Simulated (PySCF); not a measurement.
# Run report: Si$_{3}$H$_{3}$O$_{2}$F$_{3}$, EPR calculation

The run: EPR calculation of Si$_{3}$H$_{3}$O$_{2}$F$_{3}$, multiplicity 3. Method and program: UKS B3LYP, IGLO-III on F O Si, pcH-1 on H, non-relativistic, mean-field spin-orbit, GIAO (PySCF 2.14.0).

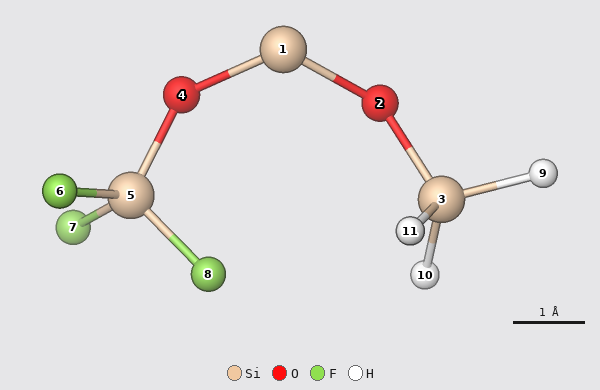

*The structure as given in the input (ball-and-stick view, seen at a tilt; atoms are numbered from 1 in the order of the input).*

Key numbers

```tsv
quantity	value
outcome	converged
total energy	−1320.821281 hartree
⟨S²⟩	2.002
isotropic g	2.0003
hardware	1 CPU thread, shared host
wall time	3.1 min
peak memory	1.4 GiB
```

Input file
```
{"job": {"kind": "epr"}, "charge": 0, "multiplicity": 3}
Si     1.867041     0.349902    -0.167840
O      1.076018    -0.508804    -1.339664
Si    -0.039728    -1.767793    -1.364563
O      0.988494     1.638129     0.483948
Si    -0.345141     1.657046     1.402937
F      0.001689     1.633657     2.957182
F     -1.199985     2.965722     1.106720
F     -1.251570     0.377864     1.081304
H      0.410971    -2.755278    -2.383517
H     -1.366785    -1.212033    -1.747832
H     -0.108391    -2.407001    -0.018312
```

The first line tells a small driver script what to run in PySCF; the rest is the geometry in Å.

Launched with:
```bash
OMP_NUM_THREADS=1 python <driver script> task.json out
```

Output
```
UKS, coarse grid
  cycle   1  E = -1320.48369953  |g| = 1.03e+00
  cycle   2  E = -1319.56562701  |g| = 1.88e+00
  cycle   3  E = -1320.79152651  |g| = 2.80e-01
  cycle   4  E = -1320.81865013  |g| = 9.34e-02
  cycle   5  E = -1320.82112116  |g| = 2.91e-02
  cycle   6  E = -1320.82138652  |g| = 1.38e-02
  cycle   7  E = -1320.82145182  |g| = 2.77e-03
  cycle   8  E = -1320.82145858  |g| = 1.02e-03
  cycle   9  E = -1320.82145857  |g| = 3.76e-04
UKS, final grid
  cycle   1  E = -1320.82128051  |g| = 6.49e-04
  cycle   2  E = -1320.82128009  |g| = 1.30e-03
  cycle   3  E = -1320.82128068  |g| = 6.80e-05
  cycle   4  E = -1320.82128068  |g| = 3.30e-05
  cycle   5  E = -1320.82128069  |g| = 2.55e-05
E = -1320.82128069 Eh   <S^2> = 2.0019 (exact 2.0000)
g shifts (ppm)      1          2          3
  rmc          -184       -184       -184
  gc             49         26         47
  oz_so       -3232      -1979       -371
  total       -3367      -2137       -508
hyperfine (MHz)  atom isotope    a_iso     a_fc   dipolar eigenvalues
    0  29Si    -927.56    -929.16    -83.47      9.20     74.27
    1   17O     -45.49     -45.48    -15.74      1.70     14.04
    2  29Si     -20.75     -20.78     -3.11      1.07      2.04
    3   17O     -55.33     -55.32    -13.31      1.11     12.20
    4  29Si     -21.48     -21.51     -2.71      1.12      1.59
    5   19F      -0.41      -0.42     -1.75     -0.29      2.04
    6   19F       6.87       6.86     -4.80     -4.46      9.26
    7   19F       2.58       2.56     -2.95      0.01      2.94
    8    1H       0.01       0.01     -1.14     -1.08      2.22
    9    1H       5.40       5.40     -1.14     -0.98      2.12
   10    1H      -1.36      -1.37     -2.05     -1.32      3.38
zero-field splitting (cm-1)  D = -0.1289  E = -0.0421  (spin-spin -0.2527, spin-orbit -0.1721)
```

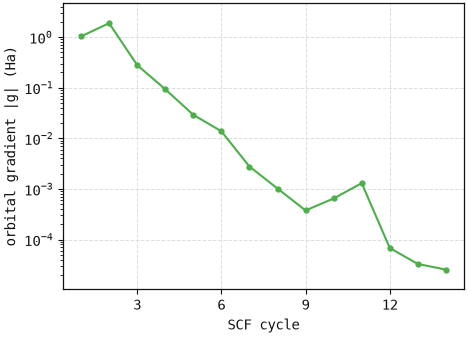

*Convergence of the self-consistent field: orbital gradient |g| against the SCF cycle.*

All cycles printed in the log are drawn one after another.

Hardware used: one thread of Arm Neoverse V1. The machine was shared with other jobs.
